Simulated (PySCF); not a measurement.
C$_{4}$H$_{17}$N$_{3}$Si$_{3}$

Input file:

```
{"job": {"kind": "nmr", "xc": "PBE0", "basis": "pcSseg-1"}, "charge": 0, "multiplicity": 1}
C      2.743622     1.999157     0.580798
C      2.799704     0.487068     0.745594
C      1.715148    -0.267709    -0.028613
Si    -0.056269     0.054618     0.516907
N     -1.079036    -1.227725    -0.096411
Si    -2.806349    -1.088317    -0.038332
N     -3.113564     0.558316     0.442535
Si    -2.303530     2.028070    -0.047716
C     -2.750803     3.363537     1.183822
N     -0.617750     1.600591    -0.082219
H      3.559718     2.493269     1.129349
H      1.792469     2.412826     0.951824
H      2.837754     2.287160    -0.479927
H      3.792891     0.125034     0.428654
H      2.720116     0.235994     1.817547
H      1.876830    -1.355719     0.071813
H      1.794242    -0.051742    -1.110399
H     -0.138367     0.060905     2.009938
H     -0.669037    -1.877625    -0.759669
H     -3.489609    -1.944162     0.984112
H     -3.356089    -1.483057    -1.377015
H     -3.885219     0.680361     1.091806
H     -2.691198     2.508701    -1.415964
H     -2.479989     3.060242     2.206921
H     -3.829414     3.588661     1.156074
H     -2.211478     4.295067     0.950189
H     -0.010068     2.095139    -0.727415
```

Run with:

```sh
OMP_NUM_THREADS=1 python probes_run.py task.json out
```

Geometry: PBE0-D3(BJ)/def2-SVP.

Method: PBE0/pcSseg-1, SCF density, gas phase, non-relativistic (PySCF 2.14.0).

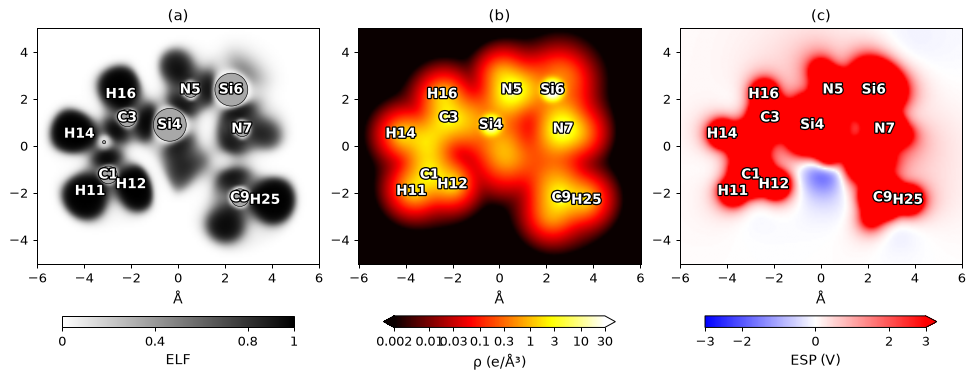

Figure 1. (a) ELF; (b) total electron density; (c) electrostatic potential on the plane of atoms N5, Si6 and N7. Grey discs cover the atomic cores in the ELF map.

What does the map show?

The plane passes through C, Si, N and H nuclei. Si–N (1.73 Å): ρ is about 1.1 e/Å³ halfway; the ELF peaks at about 0.90 between the atoms: a shared but strongly polarised pair. C–Si (1.88 Å): ρ at the midpoint is about 0.97 e/Å³; the ELF peaks at about 0.95 between the atoms, as expected for localised, covalent bonding. C–H (1.10 Å): ρ at the midpoint is about 1.9 e/Å³; the ELF climbs to about 1 towards the hydrogen, as it does in any bond to H: a covalent bond by its length. The ELF also peaks beside N10, away from the bonds: lone-pair regions. In this plane, outside the dense part of the molecule, the potential is most negative (−1.6 V) near N10, which lies off the plane.

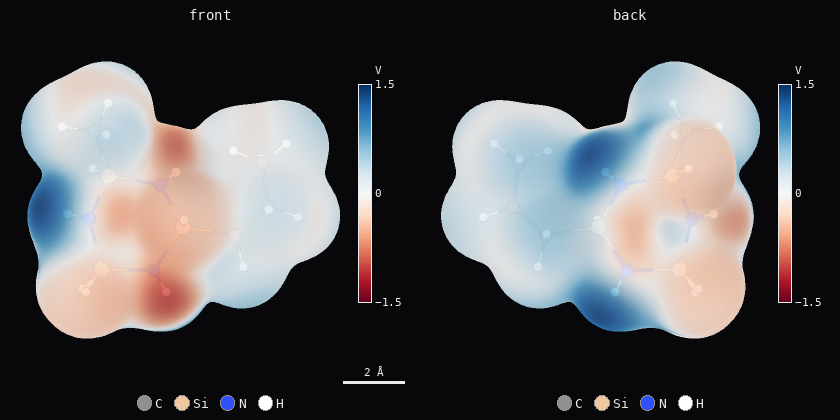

Figure 2. The molecular electrostatic potential painted on the density surface at 0.001 e/bohr³, seen from the front and from behind; the colour scale runs from red (negative) to blue (positive).

Describe the electrostatic potential map.

The most negative region (about −0.9 V) lies over N5, the most positive (about +1.3 V) over H19, H22 and H27.

The PBE0/pcSseg-1 NMR shielding run behind this (27 atoms in its input) took 3.3 min of wall time on one thread of AMD EPYC, with a peak memory of 1.4 GiB. The host was shared with other jobs, which can slow a run.
